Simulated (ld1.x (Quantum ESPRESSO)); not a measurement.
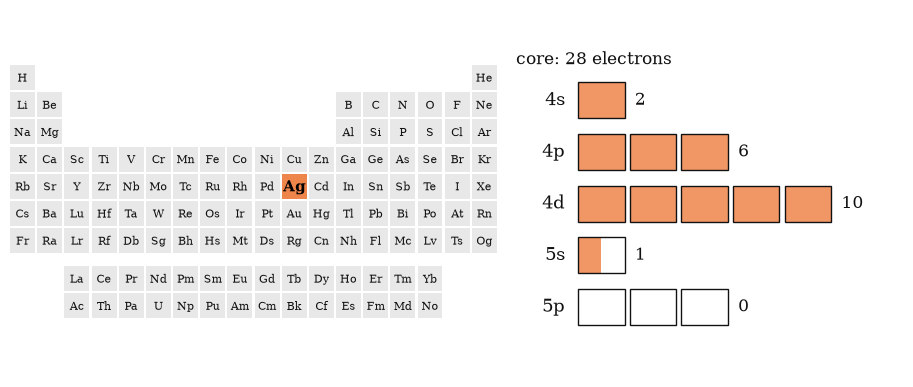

**Figure 1.** Left, the place of silver in the periodic table; right, the valence shells of the reference configuration: a box for each of the 2l + 1 orbitals, shaded by the share of the shell that is filled, with the electron count at the right.

# Pseudopotential generation, with input and output: Ag

Silver (Ag, Z = 47), core [Ar] 3d10, reference valence 4s2 4p6 4d10 5s1 5p0, valence charge 19. Level asked for: PAW potential, LDA (PZ), scalar-relativistic, made with ld1.x (Quantum ESPRESSO) 7.5.

Input file:
```
 &input
   title='Ag', zed=47., rel=1, dft='PZ', iswitch=3,
   config='[Kr] 4d10 5s1 5p0',
   nld=3, rlderiv=1.55, eminld=-9.0, emaxld=5.0, deld=0.04
 /
 &inputp
   pseudotype=3, lpaw=.true., tm=.true., lloc=-1, rcloc=0.82,
   nlcc=.true., rcore=0.90,
   which_augfun='BESSEL', rmatch_augfun=0.96,
   file_pseudopw='Ag.UPF', file_wfcaegen='ae.wfc', file_wfcncgen='nc.wfc', file_beta='beta', file_chi='chi', file_wfcusgen='us.wfc'
 /
6
4S  1  0   2.00   0.00  0.88  1.04  0.0
5S  2  0   1.00   0.00  0.88  1.04  0.0
4P  2  1   6.00   0.00  1.14  1.40  0.0
5P  3  1   0.00   0.00  1.14  1.40  0.0
4D  3  2  10.00   0.00  0.86  0.92  0.0
4D  3  2   0.00  -0.10  0.86  0.92  0.0
 &test
   configts(1)='4s2 4p6 4d10 5s1 5p0'
 /
```

Launched with:
```bash
ld1.x < Ag.in > Ag.out
```

Log:
```
     Program LD1 v.7.5
     --------------------------- All-electron run ----------------------------

     Ag
     scalar relativistic calculation

     atomic number is 47.00
     dft =PZ   lsd =0 sic =0 latt =0  beta=0.20 tr2=1.0E-14
     Exchange-correlation= PZ
                           (   1   1   0   0   0   0   0)
     mesh =1237 r(mesh) =  99.46963 a.u. xmin = -7.00 dx = 0.01250
     1 Ry =  13.60569312 eV, c = 137.03599908

     n l     nl                  e(Ry)          e(Ha)          e(eV)
     1 0     1S 1( 2.00)     -1859.4430      -929.7215    -25299.0107
     2 0     2S 1( 2.00)      -273.8453      -136.9226     -3725.8549
     2 1     2P 1( 6.00)      -245.7942      -122.8971     -3344.2009
     3 0     3S 1( 2.00)       -50.1688       -25.0844      -682.5811
     3 1     3P 1( 6.00)       -40.9552       -20.4776      -557.2232
     4 0     4S 1( 2.00)        -6.9881        -3.4940       -95.0778
     4 1     4P 1( 6.00)        -4.3120        -2.1560       -58.6672
     3 2     3D 1(10.00)       -26.3791       -13.1895      -358.9056
     4 2     4D 1(10.00)        -0.5631        -0.2816        -7.6619
     5 0     5S 1( 1.00)        -0.3469        -0.1734        -4.7197
     5 1     5P 1( 0.00)        -0.0622        -0.0311        -0.8460

     final scf error:  8.3E-15 reached in  23 iterations

     Etot =  -10622.264787 Ry,   -5311.132394 Ha, -144523.274964 eV

     Ekin =   11032.502409 Ry,    5516.251205 Ha,  150104.842159 eV
     Encl =  -25685.709504 Ry,  -12842.854752 Ha, -349471.881153 eV
     Eh   =    4319.191280 Ry,    2159.595640 Ha,   58765.591092 eV
     Exc  =    -288.248972 Ry,    -144.124486 Ha,   -3921.827063 eV

     normalization and overlap integrals

     s(1S/1S) =  1.000000  <r> =   0.0311  <r2> =    0.0013  r(max) =   0.0202
     s(2S/2S) =  1.000000  <r> =   0.1351  <r2> =    0.0215  r(max) =   0.1136
     s(2P/2P) =  1.000000  <r> =   0.1177  <r2> =    0.0169  r(max) =   0.0907
     s(3S/3S) =  1.000000  <r> =   0.3692  <r2> =    0.1559  r(max) =   0.3328
     s(3P/3P) =  1.000000  <r> =   0.3681  <r2> =    0.1574  r(max) =   0.3246
     s(4S/4S) =  1.000000  <r> =   0.9111  <r2> =    0.9421  r(max) =   0.8186
     s(4P/4P) =  1.000000  <r> =   1.0003  <r2> =    1.1495  r(max) =   0.8714
     s(3D/3D) =  1.000000  <r> =   0.3460  <r2> =    0.1427  r(max) =   0.2725
     s(4D/4D) =  1.000000  <r> =   1.4215  <r2> =    2.5216  r(max) =   1.0381
     s(5S/5S) =  1.000000  <r> =   3.1080  <r2> =   11.2353  r(max) =   2.4902
     s(5P/5P) =  1.000000  <r> =   4.9934  <r2> =   30.3767  r(max) =   3.6688

     ------------------------ End of All-electron run ------------------------

     --------------------- Generating PAW atomic setup --------------------

      Generating local potential from pseudized AE potential:
      Matching radius rcloc =   0.8200

      Local pseudo, rcloc= 0.819 Estimated cut-off energy=    36.95 Ry

      Computing core charge for nlcc:

       r > 0.90 : true rho core
       r < 0.90 : rho core = a sin(br)/r    a=   2.19  b=   3.15

      Integrated core pseudo-charge :   0.72
      Wfc-us  4S rcutus= 1.051  Estimated cut-off energy=    44.92 Ry
      Wfc-us  5S rcutus= 1.051  Estimated cut-off energy=    64.44 Ry
      Wfc-us  4P rcutus= 1.384  Estimated cut-off energy=    43.42 Ry
      Wfc-us  5P rcutus= 1.384  Estimated cut-off energy=    73.82 Ry
      Wfc-us  4D rcutus= 0.928  Estimated cut-off energy=   126.82 Ry
      Wfc-us  4D rcutus= 0.928  Estimated cut-off energy=   127.51 Ry

     Required augmentation: BESSEL   radius:    0.960000
     Suggested rho cutoff for augmentation: 107.05 Ry

 %%%%%%%%%%%%%%%%%%%%%%%%%%%%%%%%%%%%%%%%%%%%%%%%%%%%%%%%%%%%%%%%%%%%%%%%%%%%%%
     Error in routine new_paw_hamiltonian (1):
     negative rho
 %%%%%%%%%%%%%%%%%%%%%%%%%%%%%%%%%%%%%%%%%%%%%%%%%%%%%%%%%%%%%%%%%%%%%%%%%%%%%%

     stopping ...
```

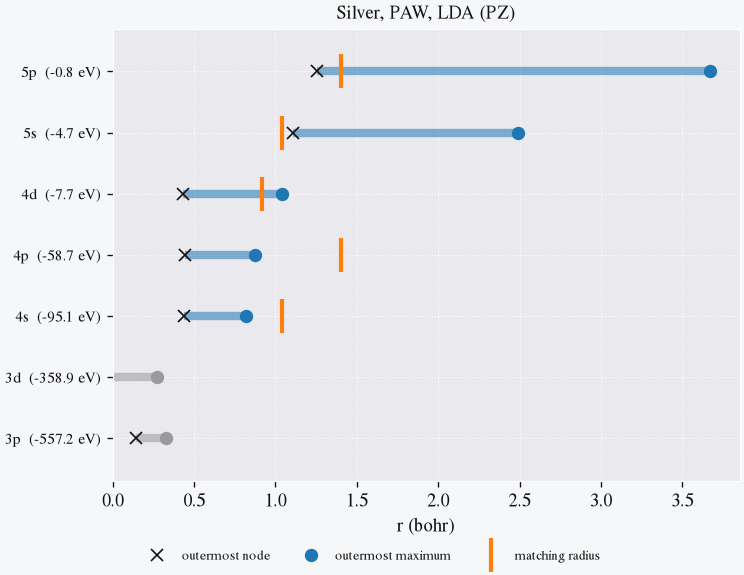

**Figure 2.** Outer shells of the all-electron reference atom: each bar runs from the outermost node (or the nucleus) to the outermost maximum of u(r); the tick is the radius chosen for the pseudo-wave. Shells without a tick have no pseudo-wave of their own. Levels, nodes and maxima are from ld1.x, scalar-relativistic.

- Radii against the shells: 4s: 1.04 bohr, outside the maximum; 4p: 1.40 bohr, outside the maximum; 4d: 0.92 bohr, between node and maximum; 5s: 1.04 bohr, inside the outermost node; 5p: 1.40 bohr, between node and maximum.

What the run reported:

```
quantity                      value
 outcome        ended with an error
hardware  1 CPU thread, shared host
```

Diagnosis:

The generator stopped with the message “new_paw_hamiltonian: negative rho”. In words: the spherical valence density built from the smooth waves and the augmentation charge turned negative at some radius.

The run behind this lasted 0.14 s of wall time on one thread (processor not recorded).
